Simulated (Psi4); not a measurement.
# C2H4Cl2 (1,1-dichloroethane): MN15/cc-pV(T+d)Z (density fitting, sweep point 4)

Aim: the energy change on altering one bond length of C2H4Cl2 (1,1-dichloroethane) at MN15/cc-pV(T+d)Z (density fitting, sweep point 4), from 2 runs. 

The calculation is run with Psi4 1.11.

### Step 1. The molecule

C2H4Cl2 has 8 atoms, charge 0, and is taken as a singlet. SMILES: `CC(Cl)Cl`. The coordinates come from a PBE0-D4/def2-TZVP relaxation.

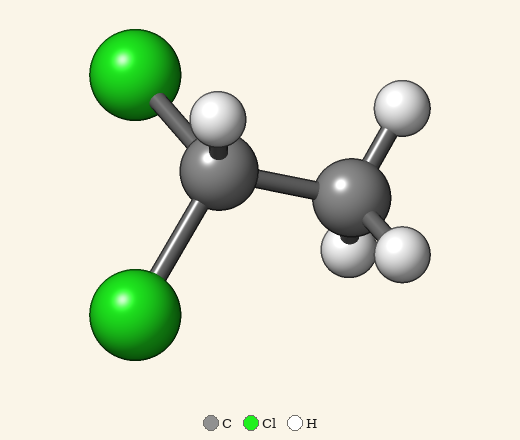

The structure, seen from a chosen angle (carbon grey, chlorine green, hydrogen white).

### Step 2. The energy at MN15/cc-pV(T+d)Z (density fitting, sweep point 4)

Input file calc.inp:

```
memory 1600 mb

molecule m {
  0 1
  C      0.213020     0.798120    -0.002120
  C     -0.185930    -0.645420     0.131760
  Cl     1.107800    -1.715690    -0.450970
  Cl    -1.697540    -0.967710    -0.745710
  H      0.389570     1.047800    -1.048450
  H     -0.583060     1.435840     0.385990
  H      1.127130     0.979860     0.565730
  H     -0.370980    -0.932790     1.163760
  units angstrom
  symmetry c1
}

set {
  puream true
  scf_type df
  dft_radial_points 99
  dft_spherical_points 590
}

e, wfn = energy("mn15/cc-pV(T+d)Z", return_wfn=True)
```

The run is started by

```sh
$ psi4 calc.inp calc.out -n 1
```

calc.out:

```text
[...]
  Running in c1 symmetry.
[...]
  Nuclear repulsion =  209.822857765772625
[...]
  Multiplicity = 1
[...]
  Nalpha       = 25
  Nbeta        = 25
[...]
    Number of basis functions: 194
[...]
   @DF-RKS iter   1:  -998.59962795332262   -5.66530e-02   3.16090e-03 DIIS/ADIIS
[...]
   @DF-RKS iter   8:  -998.77938100375650   -3.91789e-08   3.19054e-07 DIIS
[...]
    Orbital Energies [Eh]
    ---------------------
    Doubly Occupied:
       1A   -100.433141     2A   -100.433127     3A    -10.181316
       4A    -10.069521     5A     -9.188691     6A     -9.188636
       7A     -7.218580     8A     -7.218577     9A     -7.204986
      10A     -7.204985    11A     -7.204638    12A     -7.204637
      13A     -0.951079    14A     -0.856126    15A     -0.792737
      16A     -0.658838    17A     -0.541334    18A     -0.515123
      19A     -0.487181    20A     -0.439572    21A     -0.435854
      22A     -0.373090    23A     -0.367423    24A     -0.348413
      25A     -0.347036
[...]
  @DF-RKS Final Energy:  -998.77938100375650
   => Energetics <=
    Nuclear Repulsion Energy =            209.8228577657726248
    One-Electron Energy =               -1793.3389266297012909
    Two-Electron Energy =                 623.8371310016523239
    DFT Exchange-Correlation Energy =     -39.1004431414800848
    Empirical Dispersion Energy =           0.0000000000000000
    VV10 Nonlocal Energy =                  0.0000000000000000
    Total Energy =                       -998.7793810037564981
[...]
 Multipole Moments:
 ------------------------------------------------------------------------------------
     Multipole            Electronic (a.u.)      Nuclear  (a.u.)        Total (a.u.)
 ------------------------------------------------------------------------------------
 L = 1.  Multiply by 2.5417464519 to convert [e a0] to [Debye]
 Dipole X            :         -1.3384428            1.4538219            0.1153791
 Dipole Y            :         -5.9418597            6.5811276            0.6392679
 Dipole Z            :         -2.3397928            2.8639390            0.5241463
 Magnitude           :                                                    0.8346886
[...]
```

Run time: 1.7 min. Hardware: 1 thread of Intel Xeon at 2.70GHz, shared host; peak memory 1.3 GiB.

### Step 3. The distorted shape, same level

Input file job.dat:

```
memory 1.6 GB

molecule {
  0 1
  C      0.071777     0.598371     0.834964
  C     -0.327173    -0.845169     0.968844
  Cl     0.966557    -1.915439     0.386114
  Cl    -1.838783    -1.167459     0.091374
  H      0.389570     1.047800    -1.048450
  H     -0.724303     1.236091     1.223074
  H      0.985887     0.780111     1.402814
  H     -0.512223    -1.132539     2.000844
  units angstrom
  symmetry c1
}

set {
  reference            rks
  puream               true
  scf_type             df
  dft_radial_points    99
  dft_spherical_points 590
}

E = energy("mn15/cc-pV(T+d)Z")
print_variables()
```

The run is started by

```sh
$ psi4 -n 1 job.dat job.out
```

job.out:

```text
[...]
  Running in c1 symmetry.
[...]
  Nuclear repulsion =  207.158694233311195
[...]
  Multiplicity = 1
[...]
  Nalpha       = 25
  Nbeta        = 25
[...]
    Number of basis functions: 194
[...]
   @DF-RKS iter   1:  -998.37132109340143   -6.14357e-02   3.51427e-03 DIIS/ADIIS
[...]
   @DF-RKS iter   9:  -998.64801217897673   -3.69755e-08   3.44631e-07 DIIS
[...]
    Orbital Energies [Eh]
    ---------------------
    Doubly Occupied:
       1A   -100.436485     2A   -100.436470     3A    -10.191526
       4A    -10.124147     5A     -9.191940     6A     -9.191883
       7A     -7.222075     8A     -7.222073     9A     -7.208169
      10A     -7.208168    11A     -7.207731    12A     -7.207731
      13A     -0.955000    14A     -0.859244    15A     -0.789015
      16A     -0.653064    17A     -0.542786    18A     -0.523504
      19A     -0.486454    20A     -0.443927    21A     -0.379293
      22A     -0.369750    23A     -0.353062    24A     -0.349841
      25A     -0.333700
[...]
  @DF-RKS Final Energy:  -998.64801217897673
   => Energetics <=
    Nuclear Repulsion Energy =            207.1586942333111949
    One-Electron Energy =               -1787.7851399081191630
    Two-Electron Energy =                 620.9818051506160828
    DFT Exchange-Correlation Energy =     -39.0033716547849565
    Empirical Dispersion Energy =           0.0000000000000000
    VV10 Nonlocal Energy =                  0.0000000000000000
    Total Energy =                       -998.6480121789767281
[...]
 Multipole Moments:
 ------------------------------------------------------------------------------------
     Multipole            Electronic (a.u.)      Nuclear  (a.u.)        Total (a.u.)
 ------------------------------------------------------------------------------------
 L = 1.  Multiply by 2.5417464519 to convert [e a0] to [Debye]
 Dipole X            :         -1.5332980            1.5834446            0.0501466
 Dipole Y            :         -6.2746555            6.7644429            0.4897873
 Dipole Z            :         -1.3301073            2.0957234            0.7656161
 Magnitude           :                                                    0.9102606
[...]
```

Wall time 2.1 min (1 thread of Intel Xeon at 2.70GHz, shared host); peak memory 1.3 GiB.

### Step 4. Summary of results

At MN15/cc-pV(T+d)Z (density fitting, sweep point 4):

| quantity | value |
| --- | --- |
| first shape: total energy | -998.77938 Eh |
| first shape: dipole moment | 2.12 D |
| first shape: HOMO energy | -9.44 eV |
| first shape: LUMO energy | 0.83 eV |
| first shape: HOMO–LUMO gap | 10.27 eV |
| distorted shape: total energy | -998.64801 Eh |
| distorted shape: dipole moment | 2.31 D |
| distorted shape: HOMO energy | -9.08 eV |
| distorted shape: LUMO energy | -1.91 eV |
| distorted shape: HOMO–LUMO gap | 7.18 eV |
| energy change with the C1–H5 bond stretched from 1.090 to 1.962 Å | 3.575 eV |

**Reading.** With the C1–H5 bond stretched from 1.090 to 1.962 Å the energy rises by 3.57 eV (82 kcal/mol). The first shape isn't relaxed at this level, so the change isn't measured from a minimum. A restricted reference can't describe the breaking bond well at this length.
